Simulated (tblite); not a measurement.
# Geometry relaxation, with input and output: C$_{3}$H$_{16}$N$_{2}$Si$_{3}$

- system: C$_{3}$H$_{16}$N$_{2}$Si$_{3}$
- method: GFN2-xTB geometry optimisation, gas phase (tblite 0.8.0)

It belongs to a series of runs on one base structure; here: H on Si replaced by NH2.

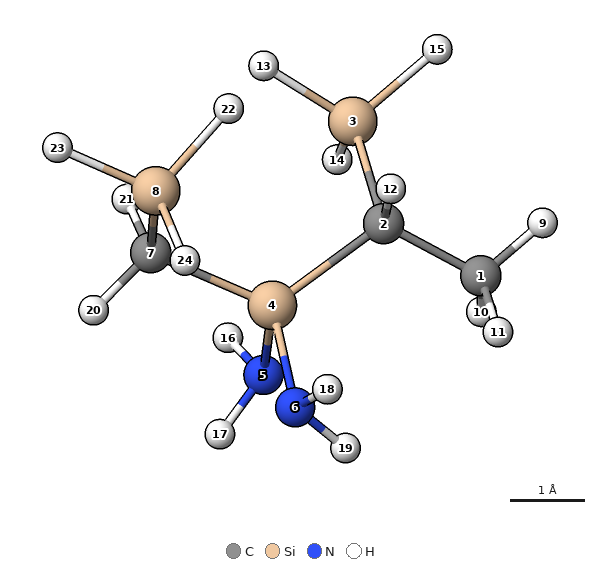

**Figure 1.** The input geometry (ball-and-stick view, seen at a tilt; atoms are numbered from 1 in the order of the input). Bond lengths as drawn: C–C 1.52 Å, C–H 1.09 to 1.10 Å, C–Si 1.84 to 1.89 Å, H–N 1.01 to 1.02 Å, H–Si 1.48 to 1.50 Å and N–Si 1.69 to 1.70 Å.

The input:
```
{"job": {"kind": "relax", "xc": "GFN2-xTB", "basis": "xTB"}, "charge": 0, "multiplicity": 1}
C     -2.091300     0.671600    -1.282100
C     -1.006500     0.721700    -0.216400
Si    -1.668600     0.663000     1.551900
Si     0.280900    -0.626300    -0.323500
N     -0.442000    -2.167200    -0.381800
N      0.831400    -0.795400    -1.911900
C      1.684700    -0.647500     0.864500
Si     2.614300     0.947500     0.771100
H     -2.797700     1.504200    -1.157600
H     -2.686600    -0.255400    -1.239100
H     -1.676000     0.754500    -2.289200
H     -0.494200     1.677400    -0.318600
H     -0.591300     0.868100     2.546000
H     -2.352200    -0.621100     1.842700
H     -2.659700     1.776500     1.732600
H     -0.639200    -2.525900     0.553800
H      0.243400    -2.801300    -0.790400
H      1.056300     0.106400    -2.315000
H      0.063100    -1.158600    -2.457200
H      2.368900    -1.479100     0.651800
H      1.331000    -0.806500     1.897400
H      1.726100     2.084700     1.132400
H      3.747700     0.937200     1.737800
H      3.145700     1.191400    -0.591500
```

The first line tells a small driver script what to run in tblite; the rest is the geometry in Å.

Run on 1 CPU thread, shared host.

Launch command:
```bash
OMP_NUM_THREADS=1 python <driver script> task.json out
```

The program's output:
```
step      E/eV     max force
  0    -696.56407    2.307
  1    -696.74045    1.198
  2    -696.83605    0.818
  3    -696.90436    0.550
  4    -696.95396    0.539
  5    -697.01979    0.500
  6    -697.06746    0.459
  7    -697.09724    0.356
  8    -697.11263    0.222
  9    -697.12647    0.242
 10    -697.14365    0.329
 11    -697.15962    0.303
 12    -697.17232    0.233
 13    -697.18422    0.263
 14    -697.19585    0.220
 15    -697.20456    0.194
 16    -697.20979    0.153
 17    -697.21340    0.128
 18    -697.21744    0.123
 19    -697.22212    0.148
 20    -697.22613    0.132
 21    -697.22874    0.105
 22    -697.23084    0.100
 23    -697.23340    0.112
 24    -697.23650    0.127
 25    -697.23923    0.103
 26    -697.24106    0.099
 27    -697.24243    0.093
 28    -697.24400    0.085
 29    -697.24574    0.094
 30    -697.24704    0.074
 31    -697.24782    0.056
 32    -697.24846    0.056
 33    -697.24930    0.072
 34    -697.25049    0.089
 35    -697.25199    0.091
 36    -697.25357    0.083
 37    -697.25505    0.082
 38    -697.25644    0.073
 39    -697.25772    0.074
 40    -697.25882    0.069
 41    -697.25979    0.068
 42    -697.26076    0.069
 43    -697.26164    0.060
 44    -697.26225    0.048
 45    -697.26259    0.036
 46    -697.26284    0.039
 47    -697.26312    0.047
 48    -697.26345    0.049
 49    -697.26381    0.034
 50    -697.26423    0.053
 51    -697.26479    0.073
 52    -697.26556    0.102
 53    -697.26630    0.089
 54    -697.26680    0.042
 55    -697.26710    0.036
 56    -697.26737    0.048
 57    -697.26766    0.068
 58    -697.26800    0.057
 59    -697.26837    0.039
 60    -697.26872    0.040
 61    -697.26909    0.050
 62    -697.26940    0.046
 63    -697.26959    0.029
 64    -697.26974    0.031
 65    -697.26986    0.028
 66    -697.26996    0.026
 67    -697.27002    0.021
 68    -697.27007    0.022
 69    -697.27014    0.021
 70    -697.27022    0.019
 71    -697.27029    0.019
 72    -697.27032    0.013
 73    -697.27035    0.012
 74    -697.27038    0.011
 75    -697.27041    0.009
```

Trajectory as extended XYZ (Å, eV, eV/Å), 4 of the 76 frames kept, from step=0 to step=75:
```
24
Properties=species:S:1:pos:R:3:forces:R:3 step=0 energy=-696.56407
C    -2.0913    0.6716   -1.2821   -0.5780  -0.1220  -0.1120
C    -1.0065    0.7217   -0.2164   -0.3810   0.4480   0.6000
Si   -1.6686    0.6630    1.5519   -0.7780   0.3880   0.5550
Si    0.2809   -0.6263   -0.3235   -0.6300  -0.0550   0.0300
N    -0.4420   -2.1672   -0.3818   -0.4980  -1.7750   1.2240
N     0.8314   -0.7954   -1.9119    0.6960   0.9980  -1.9600
C     1.6847   -0.6475    0.8645    0.7670  -0.4590   1.2580
Si    2.6143    0.9475    0.7711    0.8930   1.2270   0.1880
H    -2.7977    1.5042   -1.1576    0.1910  -0.1650   0.0200
H    -2.6866   -0.2554   -1.2391    0.3970   0.2880   0.0600
H    -1.6760    0.7545   -2.2892    0.0440  -0.0630   0.1020
H    -0.4942    1.6774   -0.3186    0.1090   0.1600  -0.0530
H    -0.5913    0.8681    2.5460   -0.1550  -0.0500  -0.2060
H    -2.3522   -0.6211    1.8427    0.1700   0.2670  -0.0910
H    -2.6597    1.7765    1.7326    0.3170  -0.3990  -0.0490
H    -0.6392   -2.5259    0.5538   -0.2770  -0.1340  -0.4780
H     0.2434   -2.8013   -0.7904   -0.4850  -0.0780   0.0400
H     1.0563    0.1064   -2.3150    0.3660  -0.2120  -0.3070
H     0.0631   -1.1586   -2.4572    0.1940  -0.1790  -0.3140
H     2.3689   -1.4791    0.6518   -0.2630   0.1660  -0.0420
H     1.3310   -0.8065    1.8974    0.0720   0.0510  -0.4070
H     1.7261    2.0847    1.1324    0.1930  -0.2380  -0.0830
H     3.7477    0.9372    1.7378   -0.2510   0.0080  -0.2560
H     3.1457    1.1914   -0.5915   -0.1100  -0.0720   0.2810
24
Properties=species:S:1:pos:R:3:forces:R:3 step=25 energy=-697.23923
C    -2.0923    0.6406   -1.2006    0.0050   0.0160   0.0320
C    -1.0024    0.6462   -0.1242   -0.0450   0.0310  -0.0300
Si   -1.7541    0.6751    1.6209   -0.0180   0.0280  -0.0500
Si    0.2692   -0.7479   -0.4388   -0.0730   0.0340  -0.0030
N    -0.5625   -2.2710   -0.3283    0.0690   0.0060  -0.0040
N     0.9191   -0.7506   -2.0500   -0.0420  -0.0090   0.0040
C     1.7155   -0.5658    0.7827    0.0170   0.0100   0.0030
Si    2.6839    1.0559    0.7672    0.0450   0.0700   0.0030
H    -2.7848    1.4730   -1.0637    0.0250  -0.0500  -0.0190
H    -2.6625   -0.2872   -1.1630    0.0640   0.0640  -0.0140
H    -1.6503    0.7301   -2.1953   -0.0660  -0.0290   0.0730
H    -0.4415    1.5823   -0.2341   -0.0360   0.0040   0.0130
H    -0.7084    0.9011    2.6212    0.0320  -0.0220   0.0210
H    -2.4526   -0.5792    1.9171    0.0010  -0.0240  -0.0030
H    -2.7229    1.7748    1.7266   -0.0010  -0.0120  -0.0200
H    -0.8677   -2.5579    0.5896   -0.0160   0.0380  -0.0820
H    -0.0972   -3.0464   -0.7758   -0.0540  -0.0030   0.0180
H     1.2768    0.1237   -2.4024    0.0350  -0.0540   0.0490
H     0.3305   -1.1681   -2.7539    0.0220  -0.0100  -0.0110
H     2.4133   -1.3830    0.6038   -0.0090  -0.0170   0.0510
H     1.3099   -0.7070    1.7849    0.0700  -0.0540   0.0000
H     1.8345    2.1882    1.1516   -0.0250  -0.0070  -0.0090
H     3.7877    0.9753    1.7336    0.0030  -0.0030  -0.0140
H     3.2468    1.3176   -0.5614   -0.0040  -0.0050  -0.0090
24
Properties=species:S:1:pos:R:3:forces:R:3 step=50 energy=-697.26423
C    -2.1060    0.6244   -1.1718   -0.0280   0.0060  -0.0080
C    -1.0050    0.6630   -0.1101   -0.0160   0.0170  -0.0480
Si   -1.7642    0.6584    1.6312    0.0180  -0.0010  -0.0330
Si    0.2772   -0.7241   -0.4204   -0.0210  -0.0060  -0.0300
N    -0.6178   -2.2069   -0.3639   -0.0040  -0.0180  -0.0040
N     0.9721   -0.8029   -2.0058    0.0060  -0.0050  -0.0210
C     1.7538   -0.5592    0.7739   -0.0090   0.0100  -0.0090
Si    2.6939    1.0833    0.7427   -0.0040   0.0020   0.0000
H    -2.8208    1.4351   -1.0333   -0.0010   0.0140   0.0140
H    -2.6491   -0.3159   -1.1192    0.0140  -0.0130  -0.0160
H    -1.6908    0.7166   -2.1754    0.0220  -0.0210   0.0300
H    -0.4732    1.6130   -0.2268    0.0070   0.0170   0.0270
H    -0.7275    0.8518    2.6479    0.0160  -0.0060   0.0140
H    -2.4593   -0.6095    1.8826   -0.0020  -0.0100   0.0140
H    -2.7459    1.7437    1.7480    0.0010   0.0070  -0.0020
H    -1.0932   -2.4474    0.4896    0.0000   0.0060   0.0030
H    -0.1785   -3.0247   -0.7541    0.0050  -0.0100   0.0280
H     1.5279   -0.0273   -2.3248    0.0120   0.0060   0.0180
H     0.3806   -1.1278   -2.7532   -0.0130   0.0220  -0.0020
H     2.4514   -1.3650    0.5476    0.0040   0.0070   0.0270
H     1.3969   -0.7370    1.7880    0.0200   0.0010   0.0020
H     1.8138    2.1945    1.1250    0.0150  -0.0170  -0.0110
H     3.8180    1.0409    1.6893   -0.0240  -0.0070  -0.0230
H     3.2342    1.3428   -0.5993   -0.0180  -0.0010   0.0290
24
Properties=species:S:1:pos:R:3:forces:R:3 step=75 energy=-697.27041
C    -2.1062    0.6205   -1.1778   -0.0030   0.0010  -0.0030
C    -1.0048    0.6573   -0.1175   -0.0070  -0.0010  -0.0030
Si   -1.7471    0.6432    1.6302   -0.0040   0.0040  -0.0010
Si    0.2729   -0.7325   -0.4303   -0.0020  -0.0080   0.0010
N    -0.6251   -2.2124   -0.3577    0.0050  -0.0030  -0.0060
N     0.9751   -0.8049   -2.0121   -0.0060  -0.0050   0.0000
C     1.7453   -0.5602    0.7680   -0.0010  -0.0040  -0.0030
Si    2.6739    1.0870    0.7299   -0.0040   0.0000   0.0000
H    -2.8282    1.4236   -1.0312    0.0040   0.0030  -0.0010
H    -2.6387   -0.3266   -1.1396    0.0050   0.0000   0.0030
H    -1.6847    0.7248   -2.1769   -0.0040   0.0040   0.0000
H    -0.4734    1.6089   -0.2271   -0.0020  -0.0030   0.0000
H    -0.6962    0.8158    2.6373   -0.0020   0.0040   0.0040
H    -2.4483   -0.6212    1.8889   -0.0030   0.0010  -0.0010
H    -2.7192    1.7353    1.7646    0.0060  -0.0010   0.0020
H    -1.1784   -2.3901    0.4638   -0.0010  -0.0030   0.0000
H    -0.1590   -3.0570   -0.6467    0.0010   0.0060   0.0040
H     1.6357   -0.0903   -2.2677    0.0020   0.0000  -0.0050
H     0.3610   -0.9980   -2.7865    0.0040   0.0030   0.0040
H     2.4476   -1.3641    0.5506    0.0070   0.0010   0.0050
H     1.3899   -0.7338    1.7832    0.0020  -0.0010  -0.0020
H     1.7939    2.1925    1.1219    0.0000   0.0030   0.0050
H     3.8105    1.0464    1.6582    0.0010  -0.0020  -0.0020
H     3.1919    1.3557   -0.6179    0.0020   0.0010   0.0000
```

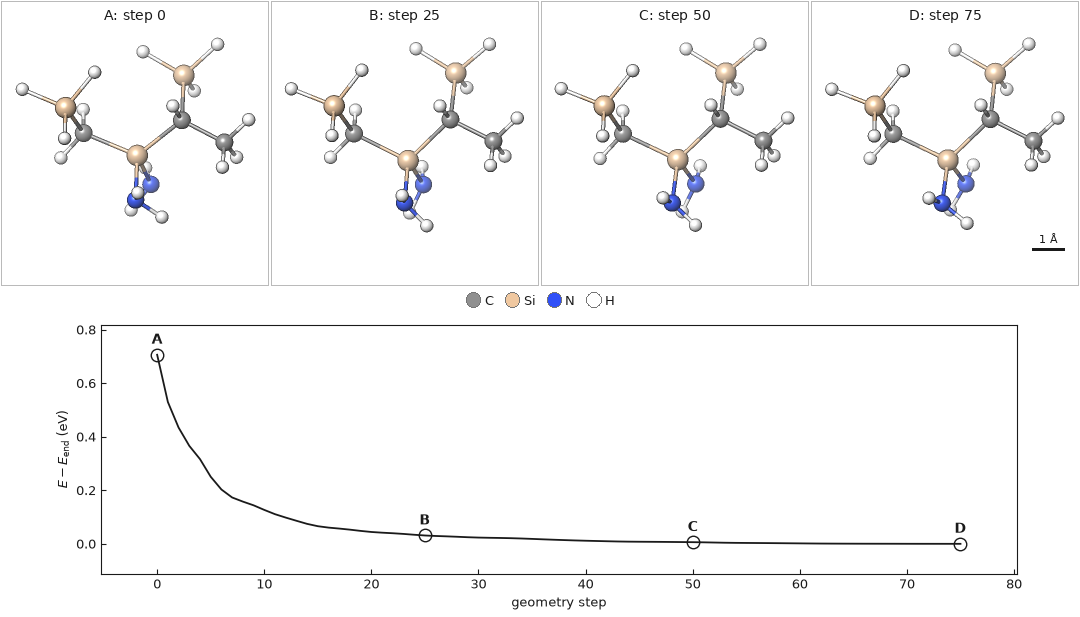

**Figure 2.** Frames of the relaxation (ball-and-stick view, seen at a tilt) above the curves, on which the letters mark them (steps are counted from 0).

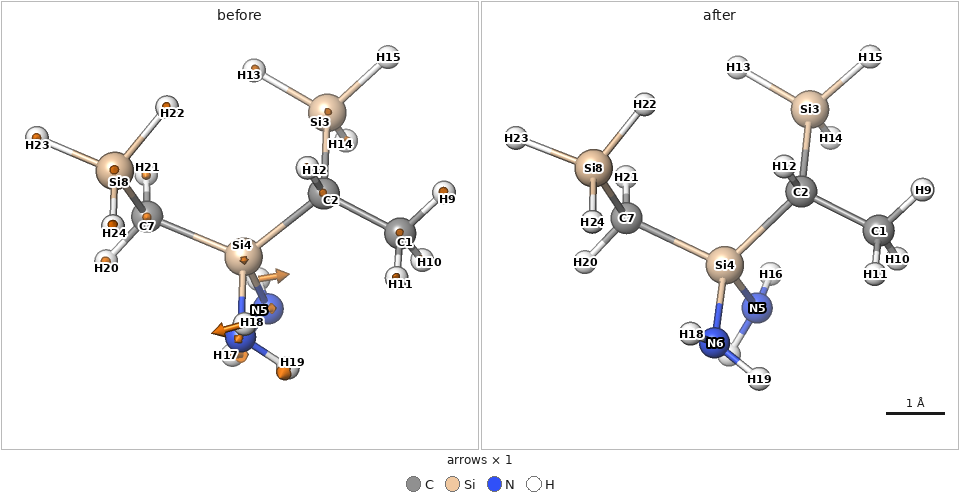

**Figure 3.** Before (left) and after (right) the relaxation, at one scale (ball-and-stick view, seen at a tilt). The orange arrows give the displacements, at true length. H18 moves most after the best rigid fit: 0.62 Å. Largest moves by element: H 0.62 Å, N 0.19 Å, Si 0.15 Å, C 0.14 Å. Distances before and after: Si4–C7 1.839 → 1.906 Å, C2–Si4 1.867 → 1.914 Å, C7–Si8 1.848 → 1.891 Å, Si4–N6 1.690 → 1.732 Å. Among the angles that change: N5–Si4–N6 90.9° → 102.3°, Si4–N5–H17 106.9° → 117.7°, C2–Si4–C7 119.8° → 110.3°. The energy falls by 0.706 eV in 75 geometry steps. Largest force component: 2 eV/Å at the start, 0.008 eV/Å at the end. (Atoms are counted from 1 in the order of the input.)

Key numbers:

```csv
quantity,value
outcome,converged
total energy,−697.2704 eV
wall time,0.89 s
peak memory,0.18 GiB
```

Hardware: one thread of Arm Neoverse V1. The machine was shared with other jobs.
